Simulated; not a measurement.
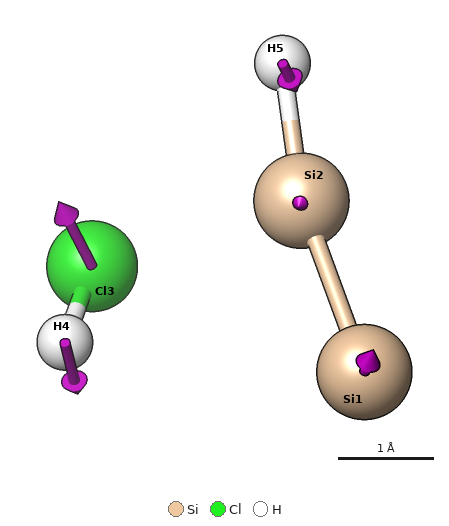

A relaxation of Si2H2Cl (multiplicity 2). The starting structure is drawn; purple arrows show the displacements, magnified 5 times. The two geometries are superimposed by the best rigid fit.

A ball-and-stick model, seen at a tilt.

Method: UKS PBE0-D4/def2-TZVP.

Input file:
```yaml
crystal:
  periodic: [false, false, false]
  atoms:
    - {symbol: Si, position_ang: [-0.536589, 1.031541, -1.269802]}
    - {symbol: Si, position_ang: [0.127425, -0.193881, 0.379112]}
    - {symbol: Cl, position_ang: [3.047313, -0.254286, 0.359120]}
    - {symbol: H, position_ang: [2.871739, 0.985232, 0.001024]}
    - {symbol: H, position_ang: [0.167399, -1.022722, 1.644741]}
basis:
  gaussian: {orbitals: def2-TZVP}
magnetization: {spin_polarized: true, initial_magnetization: 1}
hamiltonian: {xc: pbe0, dispersion: d4}
relax: {f_tol: 0.005, max_steps: 200}
```

Command:
```bash
dft run in.yaml --threads 2 --pin off --events-out ev --progress --plain --max-ram 4352MiB
```

Q: What happened in the run?

A: Over 13 accepted moves (16 points after the start) the energy falls by 0.021 eV. The largest force component goes from 0.54 to 0.0045 eV/Å. The line search rejected the trial steps at points 2, 11, 13 of the run, counted from 0. The forces were under the threshold at step 6 (counted from 0), but the run went on from there. The largest move after the best rigid fit is that of Cl3, 0.20 Å. Largest moves by element: Cl 0.20 Å, H 0.18 Å, Si 0.08 Å. Some distances before and after: Si2–Cl3 2.921 → 2.876 Å, Si1–Si2 2.159 → 2.129 Å, Si2–H5 1.513 → 1.492 Å, Cl3–H4 1.302 → 1.283 Å. Cost: 95 s on 2 threads of Arm Neoverse V2, on a shared host.

Limits of the set-up: the start holds two separate molecules, 2.9 Å apart at their closest, whose relative position is a soft coordinate.
